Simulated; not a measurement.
## Run report: CdAg4, single-point calculation

- system: CdAg4 (slab, 5 atoms in the cell)
- method: DFT, LDA, PAW with the program's default frozen-core files, scalar-relativistic, no spin polarisation

It belongs to a series of runs on one base structure; here: Cd in place of Ag in the outer layer, PAW files. Figures and captions count atoms from 1; the log counts them from 0 in places.

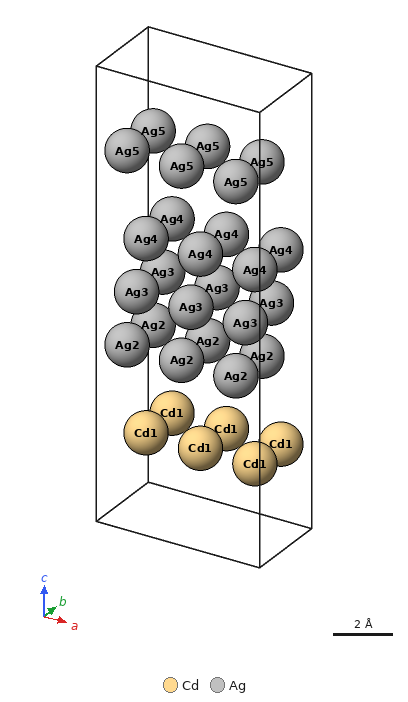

Fig. 1: The structure as given in the input (spheres-only view of the 3 × 2 repeat of the cell, with the vacuum cut short, seen slightly off an axis; atoms are numbered from 1 in the order of the input).

### The input
```yaml
crystal:
  lattice:
    - [2.8297444621, 0.0, 0.0]
    - [-1.4148722311, 2.4506305904, 0.0]
    - [0.0, 0.0, 25.2419]
  atoms:
    - { symbol: Cd, position: [0.8333333333, 0.1666666667, 0.3173002642] }
    - { symbol: Ag, position: [0.1666666667, 0.8333333333, 0.4085012039] }
    - { symbol: Ag, position: [0.5, 0.5, 0.4999999991] }
    - { symbol: Ag, position: [0.8333333333, 0.1666666667, 0.5914987965] }
    - { symbol: Ag, position: [0.1666666667, 0.8333333333, 0.6826997363] }
kpoints:
  mp_grid: { grid: [13, 13, 1] }
scf:
  occupations: { method: fermi_dirac, width: 0.1 }
hamiltonian:
  xc: lda
  pseudopotentials: { kind: paw }
output:
  forces: true
  stress: true
  eigenvalues: true
efield:
  axis: 3
  amplitude: 0
  dipole_correction: true
```

Machine: 2 threads of Intel Xeon (Sapphire Rapids), 32 GiB of memory available, shared host.

Launched with:
```bash
dft run input.yaml --threads 2 --pin off --max-ram 4096MiB --backend cpu --events-out ev --progress --plain --runs-dir out
```

### What the program printed
```
Engine: dft, x86_64-unknown-linux-gnu
Pseudopotentials: kind: paw
Pseudopotential: Cd, paw, valence charge 20, recommended cutoff 420 eV (normal), Cd.paw
Pseudopotential: Ag, paw, valence charge 19, recommended cutoff 420 eV (normal), Ag.paw
Functional definition: SPW92
  exchange = slater_x
  correlation = pw_c
Crystal: 5 atoms, lattice volume = 175.044 Å³
Basis set: ecut = 420 eV, 3445 PW (Γ)
Bands: 58, of which v1, the nominal top of the filled ones, is band 48 counted from 1 (47 counted from 0)
Symmetry: 6 space group operations
Space group: P3m1 (ITA 156), of the structure as read, at distance tolerance 5.6e-5 Å
k-points: 21 of 169 (time reversal used)
Non-local potential: Cd, projectors of the file, l = 0: 3, l = 1: 2, l = 2: 2, l = 3: 1
Non-local potential: Ag, projectors of the file, l = 0: 3, l = 1: 2, l = 2: 2, l = 3: 1
PAW form: soft (Blöchl's): semilocal exchange-correlation on the pseudo side does not see the compensation charge
PAW frozen core: Cd, regenerated for the run's functional, and the local potential with it (the file was generated under x = pbe(κ = 0.804, μ = 0.2195149727645171), c = pbe(β = 0.06672455060314922))
PAW frozen core: Ag, regenerated for the run's functional, and the local potential with it (the file was generated under x = pbe(κ = 0.804, μ = 0.2195149727645171), c = pbe(β = 0.06672455060314922))
PAW one-centre angular grid: Cd, 590 points (default); XC on 64 Gauss nodes
PAW one-centre angular grid: Ag, 590 points (default); XC on 64 Gauss nodes
Initial density: superposition of atomic densities (neutral atoms: chi_scale 0, normalization atom), corrected by the library's trained network
Initial wavefunctions: pseudopotential atomic-orbital guess
Functional: x = slater, c = lda
SCF iter   1: F=—  HF=-37949.811119 eV  |F-HF|=—  |Δ(HF+E_count)|=         —  Δρ=8.99e-3  dr2=3.29e-1  ethr=1.77e-3  p=-0.016 e·Å  D=-1.64e-2 V/Å  ΔV_dip=0.41 eV  dr2_dipole=1.34e-1  V_vac-E_F(+/−)=4.93/4.51 eV  ⟨swp⟩=8.1  Hψ=5127  notcnv=0  defer=27
efield: sawtooth ramp at fractional position 0.9500 (placed from the atoms, in the widest stretch of the axis that holds none; the zero of the levels goes with the place), width 0.1000; the density the first Hamiltonian is built on has a dipole p = -0.016 e·Å; the dipole correction subtracts the counter field D = -1.64e-2 V/Å, which shifts the + side's vacuum level by +0.41 eV against the − side's; the planar-averaged density in the ramp window peaks in size at 8.1e-5 e/Å³
preconditioner: auto → LDOS  [metal: Δε(μ)=0.122 eV  Ē_g=10.691 eV  σ=0.100 eV  W_gap=0.29  n_scr=18 (ndim 8)  ℏωp=21.0 eV  f_vac=0.505  D(μ)=1.87/eV (n_scr^D=10)  β→1.0]
SCF iter   2: F=—  HF=-37949.838734 eV  |F-HF|=—  |Δ(HF+E_count)|=   2.76e-2  Δρ=1.23e-2  dr2=2.32e-1  ethr=3.43e-4  p=-0.017 e·Å  D=-1.71e-2 V/Å  ΔV_dip=0.43 eV  dr2_dipole=1.62e-2  V_vac-E_F(+/−)=4.97/4.54 eV  ⟨swp⟩=2.1  Hψ=2390  notcnv=0  defer=54
SCF iter   3: F=—  HF=-37949.776266 eV  |F-HF|=—  |Δ(HF+E_count)|=   6.25e-2  Δρ=2.58e-3  dr2=3.21e-2  ethr=2.42e-4  p=-0.015 e·Å  D=-1.60e-2 V/Å  ΔV_dip=0.40 eV  dr2_dipole=1.60e-2  V_vac-E_F(+/−)=4.94/4.54 eV  ⟨swp⟩=2.0  Hψ=1788  notcnv=0  defer=54
SCF iter   4: F=—  HF=-37949.772276 eV  |F-HF|=—  |Δ(HF+E_count)|=   3.99e-3  Δρ=1.05e-3  dr2=1.71e-3  ethr=3.35e-5  p=-0.013 e·Å  D=-1.32e-2 V/Å  ΔV_dip=0.33 eV  dr2_dipole=1.89e-6  V_vac-E_F(+/−)=4.90/4.57 eV  ⟨swp⟩=2.0  Hψ=1799  notcnv=0  defer=54
SCF iter   5: F=—  HF=-37949.771819 eV  |F-HF|=—  |Δ(HF+E_count)|=   4.58e-4  Δρ=2.80e-4  dr2=1.01e-4  ethr=1.78e-6  p=-0.013 e·Å  D=-1.29e-2 V/Å  ΔV_dip=0.33 eV  dr2_dipole=1.20e-5  V_vac-E_F(+/−)=4.90/4.57 eV  ⟨swp⟩=2.2  Hψ=2120  notcnv=0  defer=54
SCF iter   6: F=—  HF=-37949.771771 eV  |F-HF|=—  |Δ(HF+E_count)|=   4.81e-5  Δρ=1.01e-4  dr2=2.21e-5  ethr=1.05e-7  p=-0.012 e·Å  D=-1.25e-2 V/Å  ΔV_dip=0.32 eV  dr2_dipole=6.00e-6  V_vac-E_F(+/−)=4.90/4.58 eV  ⟨swp⟩=3.0  Hψ=2557  notcnv=0  defer=54
SCF iter   7: F=—  HF=-37949.771850 eV  |F-HF|=—  |Δ(HF+E_count)|=   7.97e-5  Δρ=1.96e-5  dr2=8.70e-7  ethr=2.31e-8  p=-0.012 e·Å  D=-1.24e-2 V/Å  ΔV_dip=0.31 eV  dr2_dipole=1.90e-7  V_vac-E_F(+/−)=4.90/4.58 eV  ⟨swp⟩=2.1  Hψ=1705  notcnv=0  defer=54
SCF iter   8: F=—  HF=-37949.771851 eV  |F-HF|=—  |Δ(HF+E_count)|=   7.01e-8  Δρ=6.85e-6  dr2=1.41e-7  ethr=9.06e-10  p=-0.012 e·Å  D=-1.24e-2 V/Å  ΔV_dip=0.31 eV  dr2_dipole=9.90e-13  V_vac-E_F(+/−)=4.90/4.58 eV  ⟨swp⟩=2.0  Hψ=2187  notcnv=0  defer=54
SCF iter   9: F=-37949.771850 eV  HF=-37949.771851 eV  |F-HF|=1.42e-8  |Δ(HF+E_count)|=   1.81e-9  Δρ=2.92e-6  dr2=2.05e-8  ethr=1.04e-10  p=-0.012 e·Å  D=-1.24e-2 V/Å  ΔV_dip=0.31 eV  dr2_dipole=5.52e-12  V_vac-E_F(+/−)=4.90/4.58 eV  ⟨swp⟩=14.7  Hψ=5636  notcnv=0
SCF 1 converged in 9 iterations: F = -37949.771850 eV  dr2 = 2.05e-8
  greatest PAW one-centre occupation: 1.002 electrons in one spin orbital (limit 2), on the Ag atom at site 1 (counted from 0), in its partial waves of l = 0
```

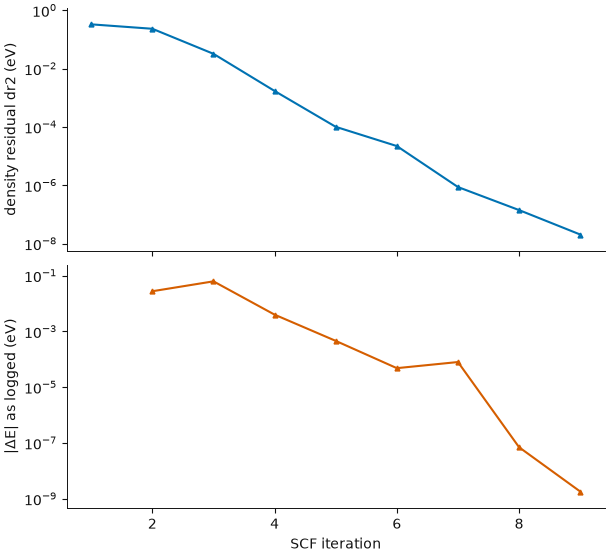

Fig. 2: Convergence of the self-consistent field: density residual dr2 and size of the energy change against the SCF iteration. The residual falls at every step.

```
SCF converged after 9 iterations
Free energy (F): -37949.771850 eV
Harris-Foulkes:  -37949.771851 eV  (|F-HF|=1.42e-8)
Internal energy: -37949.714259 eV  (E = F + TS)
E sigma→0 (E₀):  -37949.743055 eV
Entropy (-TS):   -0.057591 eV (-11.518 meV/atom)
Fermi energy:    6.090344 eV
Dipole field:    D = -0.012375 V/Å  (p = -0.011971 e·Å, saw-weighted, corrected)
Work function:   Φ+ = 4.8962 eV   Φ− = 4.5838 eV
Levels:          The Fermi level and band energies are counted from a zero that moves with the ramp; work functions are not
--- Per-component energies (eV) ---
  E_band       = -2366.901161
  E_kinetic    = 2619.802069
  E_local      = -162630.758183  (includes V_loc(G=0)·N_el)
  E_nonlocal   = 384.316346
  E_hartree    = 80307.085190
  E_xc         = -913.137114
  E_vxc        = -1163.598370  (∫ρ·V_xc dr)
  E_paw        = -19026.456651  (= ΣΔE_a)
  E_vpaw       = -2190.773800  (= ΣTr[D̂ρ^β])
  E_aug_tail   = 0.000989  (compensation charges beyond the density's cutoff)
  E_efield     = 0.000074  (sawtooth field / dipole correction)
  E_vefield    = -0.056922  (∫n·V_field dr)
  E_ewald      = 61305.767224
  E_core_change = 3.665799  (= ΣΔE_core)
  E_smearing   = -0.057591  (= −TS)
  E_closure    = -0.000000  (closes the sum)
  Σ components = -37949.771850   (vs F -37949.771850, Δ=0.00e0)
--- Forces (eV/Å), atoms counted from 1 ---
  atom   1  Cd    -0.00000000     0.00000000    -0.57280878
  atom   2  Ag     0.00000000    -0.00000000     0.55662193
  atom   3  Ag     0.00000000     0.00000000     0.01510763
  atom   4  Ag     0.00000000    -0.00000000     0.04452123
  atom   5  Ag    -0.00000000    -0.00000000    -0.04346915
  max |Σ_I F_I| component: 2.71e-5 eV/Å
--- Stress (GPa, compression-positive) ---
        0.214479      -0.000000       0.000000
        0.000000       0.214479      -0.000000
        0.000000      -0.000000       1.152119
  P = ⅓ Tr σ = 0.5270 GPa (5.270 kbar)
--- Band table (eV; the first three rows and the last of 21) ---
  k-point 0: bands = ["-96.7488", "-86.0947", "-85.8814", "-85.8689", "-85.5182", "-57.8585", "-57.8372", "-57.8372", "-49.6828", "-49.5445", "-49.5445", "-49.4746", "-49.3715", "-49.3451", "-49.3451", "-49.3292", "-49.3292", "-49.0422", "-48.9891", "-48.9891", "-4.0577", "-3.2252", "-3.2252", "-2.5729", "-2.3453", "-2.3453", "-1.6733", "-0.8054", "-0.4480", "-0.3798", "0.9841", "0.9937", "0.9937", "1.1203", "1.1203", "1.1646", "1.1646", "1.2693", "1.5391", "1.5391", "2.0831", "2.0831", "2.2962", "2.2962", "2.5789", "2.6660", "2.6660", "3.0640", "3.0640", "4.3703", "5.8045", "9.8036", "10.6708", "10.9975", "12.2349", "12.5229", "14.6324", "14.7847"]
  k-point 1: bands = ["-96.7483", "-86.0938", "-85.8803", "-85.8681", "-85.5173", "-57.8578", "-57.8431", "-57.8387", "-49.6812", "-49.5542", "-49.5469", "-49.4725", "-49.3741", "-49.3519", "-49.3478", "-49.3382", "-49.3312", "-49.0413", "-48.9982", "-48.9914", "-3.9599", "-3.2603", "-3.1527", "-2.5701", "-2.3590", "-2.2897", "-1.5189", "-0.6729", "-0.3341", "-0.2756", "0.8998", "0.9438", "1.0240", "1.0815", "1.1335", "1.1939", "1.2541", "1.2969", "1.4940", "1.6180", "1.9736", "2.0414", "2.1260", "2.2980", "2.3728", "2.6689", "2.7553", "3.0683", "3.2480", "4.7058", "6.1823", "9.9243", "10.8071", "11.1262", "12.3711", "12.6565", "14.7764", "14.9144"]
  k-point 2: bands = ["-96.7468", "-86.0913", "-85.8775", "-85.8661", "-85.5148", "-57.8592", "-57.8560", "-57.8429", "-49.6769", "-49.5806", "-49.5534", "-49.4671", "-49.3898", "-49.3642", "-49.3608", "-49.3550", "-49.3368", "-49.0391", "-49.0234", "-48.9978", "-3.7680", "-3.2997", "-2.9471", "-2.7478", "-2.3971", "-1.9016", "-1.0995", "-0.3509", "-0.0991", "0.0294", "0.6708", "0.7923", "0.9102", "1.1033", "1.2280", "1.2959", "1.3958", "1.4653", "1.5145", "1.6245", "1.7885", "1.9245", "2.0182", "2.2987", "2.3163", "2.6714", "2.7266", "3.0789", "3.8068", "5.4612", "7.0928", "10.2835", "11.2139", "11.5278", "12.7872", "13.0603", "15.2039", "15.3054"]
  k-point 20: bands = ["-96.7384", "-86.0772", "-85.8601", "-85.8555", "-85.5009", "-57.9156", "-57.9008", "-57.8457", "-49.6709", "-49.6539", "-49.6469", "-49.4751", "-49.4677", "-49.4528", "-49.4291", "-49.3924", "-49.3843", "-49.1111", "-49.0880", "-49.0264", "-3.3218", "-3.2591", "-3.0379", "-2.8732", "-2.6267", "0.0062", "0.0277", "0.2466", "0.3562", "0.4998", "0.6670", "0.6859", "0.9150", "1.0867", "1.1918", "1.2915", "1.6337", "1.8212", "1.9553", "2.1009", "2.3396", "2.4059", "2.8734", "2.9541", "3.0717", "6.9384", "8.3729", "8.8805", "9.1208", "9.5789", "10.4201", "10.5817", "10.8671", "11.5161", "11.8267", "12.4860", "13.2603", "13.6356"]
```

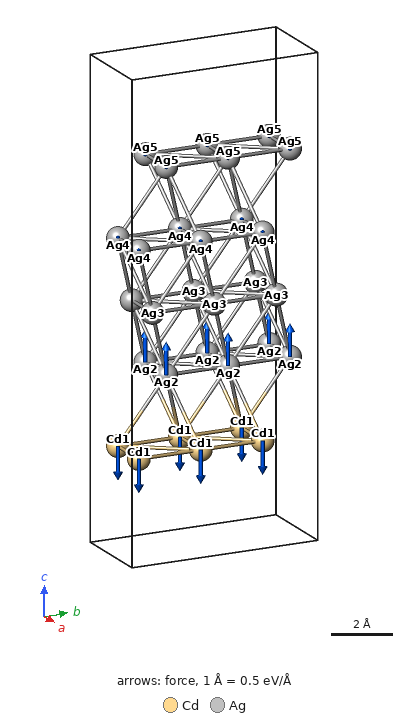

Fig. 3: Forces on the atoms as blue arrows (ball-and-stick view of the 2 × 3 repeat of the cell, with the vacuum cut short, seen slightly off an axis; atoms are numbered from 1 in the order of the input); the smallest are left out. The largest act on Cd1 (0.57 eV/Å); Ag2 (0.56 eV/Å). The geometry is not a stationary point of this energy.

### Key numbers

- outcome: converged
- electrons treated: 96
- free energy: −37949.7719 eV
- Fermi energy: 6.090 eV
- largest force (length of the vector): 0.573 eV/Å
- wall time: 6.8 s (CPU time 13 s)
- peak memory: 0.54 GiB
